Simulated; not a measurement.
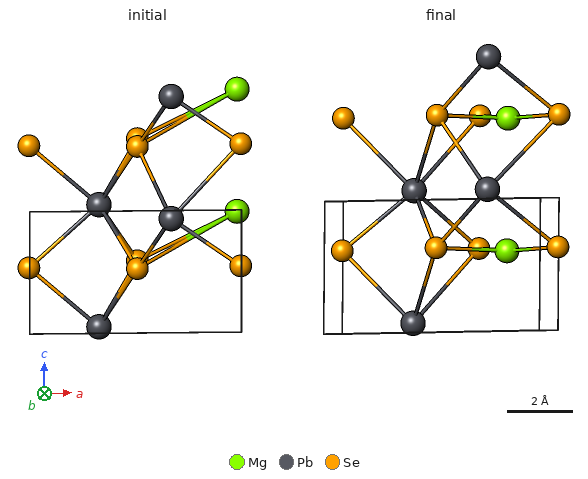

The structure of a crystal of MgPb$_{2}$Se$_{3}$ (built on the YB2Ru3-191 type type) before (left) and after (right) a relaxation, at one scale.

Style: ball-and-stick. Shown: the cell of the calculation, repeated 1 × 1 × 2 with one cell outlined, along the b axis.

Case: shaken.

Theory: DFT, PBEsol, plane waves, PAW. Settings: plane-wave cutoff 420 eV; k-point mesh 6 × 6 × 6; occupations fermi dirac; smearing width 0.05 eV; no spin polarisation; cell and atoms relaxed; force threshold 0.01 eV/Å; at most 120 steps.

Q: Summarise the run.

A: The run was cut off at its time limit before the relaxation converged, so the last structure is only a point on the way. The Mg atom moves most relative to the cell: 2.32 Å along [−1 −1 −2]. Largest moves by element: Mg 2.32 Å, Se 0.98 Å, Pb 0.69 Å. Cell: a 7.598 → 7.393 Å (−2.7 %), b 7.726 → 7.390 Å (−4.3 %), c 3.783 → 4.107 Å (+8.6 %), α 88.9° → 89.0°, β 90.1° → 89.0°, γ 120.3° → 110.9°. Volume +9.3 %. Near-neighbour distances that change, for instance: Mg–Se 4.135 → 2.477 Å, Mg–Se 4.010 → 2.538 Å, Mg–Se 3.933 → 2.477 Å, Pb–Se 2.913 → 3.394 Å. New bonds form, among them: Mg–Se (4.13 → 2.48 Å). Bond angles that change, for instance: Pb–Se–Pb 172.6° → 152.5°, Pb–Se–Pb 178.5° → 159.7°, Se–Pb–Se 96.8° → 82.4°. The space group (tolerance 0.01 Å) goes from P1 (No. 1) to Cm (No. 8). After 15 geometry steps the energy has fallen by 575 meV per atom. Largest force component: 1.7 eV/Å at the start, 0.045 eV/Å at the end. The pressure goes from 1.78 to 0.03 GPa. The run took 25 min on 2 threads of Intel(R) Xeon(R) Processor @ 2.50GHz (Skylake/Cascade Lake) (shared host), peak memory 1.1 GiB.
